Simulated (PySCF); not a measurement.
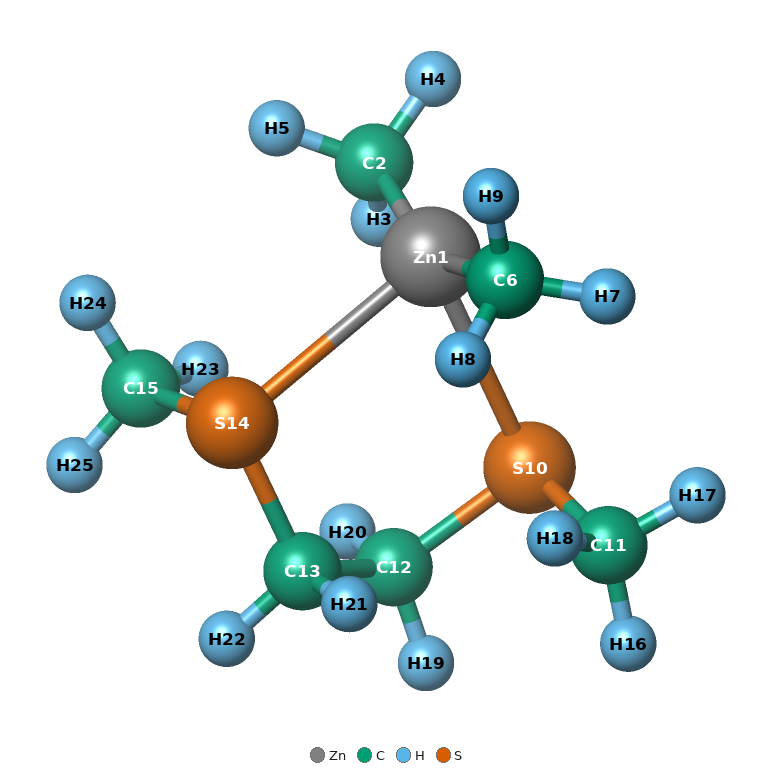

Computed geometry: PBE0-D3(BJ)/def2-SVP optimisation. No frequency run is at hand to confirm it as a minimum. Level of theory: delta-SCF UKS SCAN, pcX-2 on the ionised atom (unc-x2c-TZVPall on a metal), pcseg-1 elsewhere, spin-free X2C (PySCF 2.14.0).

Give the core-electron binding energies (to vacuum; p and d levels without spin–orbit splitting) of Zn1 2p, C2 1s, S10 1s, S10 2p, C11 1s, C12 1s.

```csv
atom,level,binding energy (eV)
Zn1,2p,1032.4
C2,1s,288.4
S10,1s,2477.2
S10,2p,169.8
C11,1s,291.4
C12,1s,291.6
```

The PySCF run behind this (25 atoms in its input) took 90 s of wall time on 2 threads of Intel Xeon at 2.6 GHz, with a peak memory of 1.5 GiB. The host was shared with other jobs.
